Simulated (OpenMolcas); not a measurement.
**Single-point calculation, with input and output: BBr$_{3}$ (part 1 of 2)**

- system: BBr$_{3}$, SMILES BrB(Br)Br
- method: CASPT2/ANO-S-VDZP (OpenMolcas 26.06)

The geometry comes from this level: PBE0-D4/def2-TZVP.

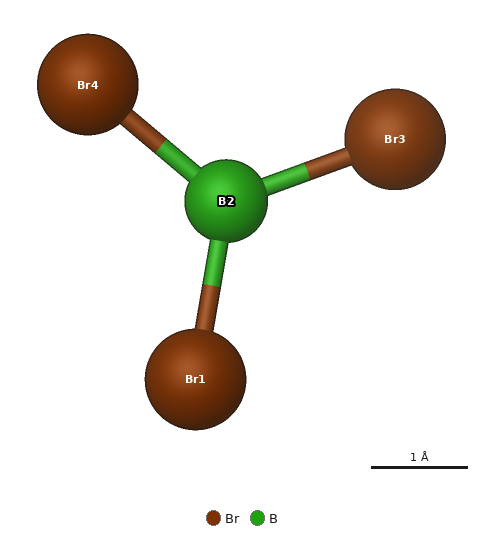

**Figure 1.** The input geometry (ball-and-stick view, seen on its broad side; atoms are numbered from 1 in the order of the input).

### Input
```
* BBr3 CASPT2
>>> EXPORT MOLCAS_PRINT=2

&GATEWAY
  XBAS
  Br.ANO-S-VDZP
  B.ANO-S-VDZP
  End of Basis
  ZMAT
  Br1
  B2 1 1.896371
  Br3 2 1.896362 1 119.99998
  Br4 2 1.89637 3 120.00096 1 179.99982
  End of ZMAT
  RICD

&SEWARD

&RASSCF
  FileOrb
  $CurrDir/step2.RasOrb
  Spin
  1
  Nactel
  8 0 0
  Inactive
  51
  Ras2
  8
  OrbListing
  Nothing
  OrbAppear
  Compact

&CASPT2
  IPEA
  0
  Imaginary
  0.2
```

Command:
```bash
export MOLCAS_MEM=1860
pymolcas step4.inp > step4.log
```

### Log
```
--- Start Module: gateway ---

                                              &GATEWAY

                       available to each process: 1.9 GB of memory, 1 thread

++    Symmetry information:
      ---------------------

                    Character Table for C1

                             E
                    a        1  x, y, xy, Rz, z, xz, Ry, yz, Rx, I
--

++    Basis set information:
      ----------------------

      Basis set label: BR.ANO-S...5S4P2D.

      Electronic valence basis set:
      ------------------
      Associated Effective Charge  35.000000 au
      Associated Actual Charge     35.000000 au
      Nuclear Model: Point charge

      Shell  nPrim  nBasis  Cartesian Spherical Contaminant
         s      17       5        X
         p      15       4        X
         d       9       2                 X

      Basis set label: B.ANO-S...3S2P1D.

      Electronic valence basis set:
      ------------------
      Associated Effective Charge   5.000000 au
      Associated Actual Charge      5.000000 au
      Nuclear Model: Point charge

      Shell  nPrim  nBasis  Cartesian Spherical Contaminant
         s      10       3        X
         p       6       2        X
         d       3       1                 X

      Basis set label: BR.ANO-S...5S4P2D.

      Electronic valence basis set:
      ------------------
      Associated Effective Charge  35.000000 au
      Associated Actual Charge     35.000000 au
      Nuclear Model: Point charge

      Shell  nPrim  nBasis  Cartesian Spherical Contaminant
         s      17       5        X
         p      15       4        X
         d       9       2                 X
--

++    Molecular structure info:
      -------------------------

                    ************************************************
                    **** Cartesian Coordinates / bohr, angstrom ****
                    ************************************************

     Center  Label                x              y              z                     x              y              z
        1      BR1              0.000000       0.000000       0.000000              0.000000       0.000000       0.000000
        2      B2               0.000000       0.000000       3.583622              0.000000       0.000000       1.896371
        3      BR3              3.103493       0.000000       5.375423              1.642298       0.000000       2.844551
        4      BR4             -3.103535      -0.000010       5.375381             -1.642320      -0.000005       2.844529

                    ***************************************
                    *    InterNuclear Distances / bohr    *
                    ***************************************

               1 BR1           2 B2            3 BR3           4 BR4
    1 BR1      0.000000
    2 B2       3.583622        0.000000
    3 BR3      6.207000        3.583605        0.000000
    4 BR4      6.206984        3.583620        6.207029        0.000000

                    *******************************************
                    *    InterNuclear Distances / angstrom    *
                    *******************************************

               1 BR1           2 B2            3 BR3           4 BR4
    1 BR1      0.000000
    2 B2       1.896371        0.000000
    3 BR3      3.284603        1.896362        0.000000
    4 BR4      3.284594        1.896370        3.284618        0.000000
--

            Nuclear Potential Energy            738.57315932 au

--- Stop Module: gateway /rc=_RC_ALL_IS_WELL_ ---
--- Module gateway spent 1 second ---

--- Start Module: seward ---

                                              &SEWARD

                       available to each process: 1.9 GB of memory, 1 thread

               SEWARD will generate:
                  Multipole Moment integrals up to order  2
                  Kinetic Energy integrals
                  Nuclear Attraction integrals (point charge)
                  One-Electron Hamiltonian integrals
                  Velocity integrals
                  Orbital angular momentum around ( -0.0000  -0.0000   3.5836 )
                  Velocity quadrupole around ( -0.0000  -0.0000   3.5836 )
                  RI decomposed two-electron repulsion integrals stored Cholesky style
                   - acCD auxiliary basis
                   - CD Threshold:   1.00E-04

                   Integrals are discarded if absolute value <: 1.00E-14
                   Integral cutoff threshold is set to       <: 1.00E-16

            Nuclear Potential Energy            738.57315932 au

      Basis set specifications :
      Symmetry species         a
      Basis functions           95

--- Stop Module: seward /rc=_RC_ALL_IS_WELL_ ---
--- Module seward spent 1 second ---

--- Start Module: rasscf ---

                                              &RASSCF

                       available to each process: 1.9 GB of memory, 1 thread

      Header of the ONEINT file:
      --------------------------

      OrdInt status: non-squared

      Cartesian coordinates in angstrom:
      -----------------------------------------------------
      No.  Label        X            Y            Z
      -----------------------------------------------------
       1   BR1        0.00000000   0.00000000   0.00000000
       2   B2         0.00000000   0.00000000   1.89637100
       3   BR3        1.64229800   0.00000000   2.84455143
       4   BR4       -1.64232015  -0.00000516   2.84452906
      -----------------------------------------------------
      Nuclear repulsion energy =  738.57315932

++    Wave function specifications:
      -----------------------------

      Number of closed shell electrons         102
      Number of electrons in active shells       8
      Max number of holes in RAS1 space          0
      Max nr of electrons in RAS3 space          0
      Number of inactive orbitals               51
      Number of active orbitals                  8
      Number of secondary orbitals              36
      Spin quantum number                      0.0
      State symmetry                             1
--

++    Orbital specifications:
      -----------------------

      Symmetry species                           1
                                                 a
      Frozen orbitals                            0
      Inactive orbitals                         51
      Active orbitals                            8
      RAS1 orbitals                              0
      RAS2 orbitals                              8
      RAS3 orbitals                              0
      Secondary orbitals                        36
      Deleted orbitals                           0
      Number of basis functions                 95
--

++    CI expansion specifications:
      ----------------------------

      Number of CSFs                          1764
      Number of spin combinations             2485
      Number of determinants                  4900
      Number of root(s) required                 1
      Root chosen for geometry opt.              1
      CI root used                               1

      highest root included in the CI            1
      max. size of the explicit Hamiltonian    200
--

++    Optimization specifications:
      ----------------------------

      RASSCF algorithm: LK RI/DF
      Maximum number of macro iterations       200
      Maximum number of SX iterations          100
      Threshold for RASSCF energy            1.000E-08
      Threshold for max MO rotation          1.000E-01
      Threshold for max BLB element          1.000E-04
      Level shift parameter                  5.000E-01
      Make Quasi-Newton update
--

      The MO-coefficients are taken from the file:
      step2.RasOrb
      Title: RASSCF average (pseudo-natural) orbitals

      Total molecular charge    0.00

      ************************************************************************************************************************
      *                                            Wave function control section                                             *
      ************************************************************************************************************************

                                         RASSCF iterations: Energy and convergence statistics
                                         ----------------------------------------------------

          iter iter root      energy       change     param      element    value   shift minimum  type update hh:mm:ss
 Nr of preliminary CI iterations:   4
      Total energies have been shifted. Add                -7000.00 au
        1   1    5    1  -742.19908280    0.00E+00   1.12E-04   54  66 1 -8.71E-06   0.00   0.00    SX    NO    0:00:00
        2   1    4    1  -742.19908280   -1.37E-09   3.33E-05   54  66 1 -2.81E-06   0.00   0.00    SX    NO    0:00:00
        3   1    4    1  -742.19908280   -1.41E-10   1.01E-05   48  66 1  1.58E-06   0.00   0.00    SX    NO    0:00:00
        4   4    4    1  -742.19908289   -8.58E-08* -2.90E-05   53  82 1 -8.47E-06   0.00   0.00    SX    NO    0:00:00
        5   1    4    1  -742.19908289   -3.45E-10   1.40E-05   47  65 1  1.80E-06   0.00   1.27    QN   YES    0:00:00
      Convergence after  5 iterations
        6   1    4    1  -742.19908289   -3.64E-11   1.40E-05   48  66 1  1.09E-06   0.00   1.27    QN   YES    0:00:00

      ************************************************************************************************************************
                                                      Wave function printout:
                       occupation of active orbitals, and spin coupling of open shells (u,d: Spin up or down)
      ************************************************************************************************************************

      Note: transformation to natural orbitals
      has been made, which may change the order of the CSFs.

      printout of CI-coefficients larger than  0.05 for root  1
      energy=   -7742.199083
      conf/sym  11111111     Coeff  Weight
             1  22220000  -0.97979 0.95999
            58  22022000   0.05149 0.00265
           117  02220002   0.07356 0.00541
           134  u22u0d0d  -0.06372 0.00406
           145  u2u2d00d  -0.06916 0.00478

      Natural orbitals and occupation numbers for root  1
      sym 1:   1.966479   1.997886   1.975968   1.978263   0.021955   0.017046   0.014551   0.027852

      ************************************************************************************************************************
      *                                                    Final results                                                     *
      ************************************************************************************************************************

++    Final optimization conditions:
      ------------------------------
```

Timing: the OpenMolcas run behind this (4 atoms in its input) took 7.2 s on one thread of Intel Xeon 6975P-C (Granite Rapids). The host was shared with other jobs.
